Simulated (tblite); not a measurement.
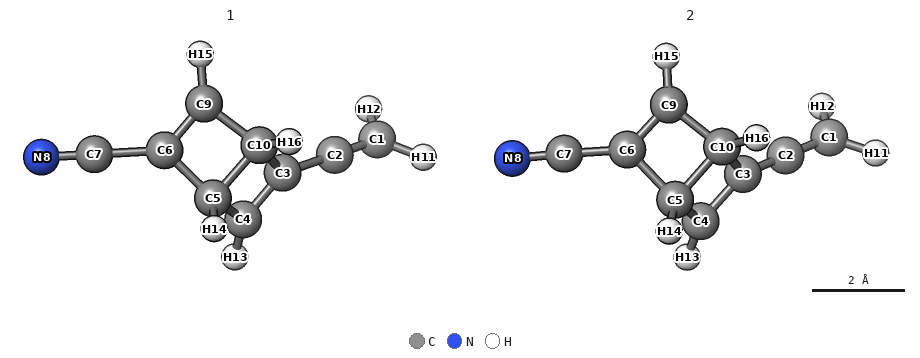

Two geometries of C9H6N (multiplicity 2), drawn at one scale. One is the start of a relaxation, the other its converged end. The picture is a ball-and-stick view, seen at a tilt.

Level of theory: GFN2-xTB geometry optimisation, gas phase (tblite). 

**Which one is relaxed?**

Structure 2 is the relaxed one. Over 65 geometry steps the energy falls by 1.298 eV. The atom that moves furthest after the best rigid fit is N8 (0.28 Å). By element the largest moves are N 0.28 Å, C 0.24 Å, H 0.23 Å. Among the contacts that change: C2–C3 1.544 → 1.327 Å, C6–C7 1.543 → 1.392 Å, C3–C4 1.341 → 1.394 Å, C5–C6 1.501 → 1.533 Å. Among the angles between lasting bonds that change: C10–C5–H14 116.3° → 125.4°, C5–C10–H16 116.6° → 125.2°, C4–C5–C6 118.5° → 112.7°.

Time and hardware: the GFN2-xTB geometry optimisation behind this (16 atoms in its input) took 0.44 s on one thread of Arm Neoverse V1, with a peak memory of 0.18 GiB. The host was shared with other jobs.
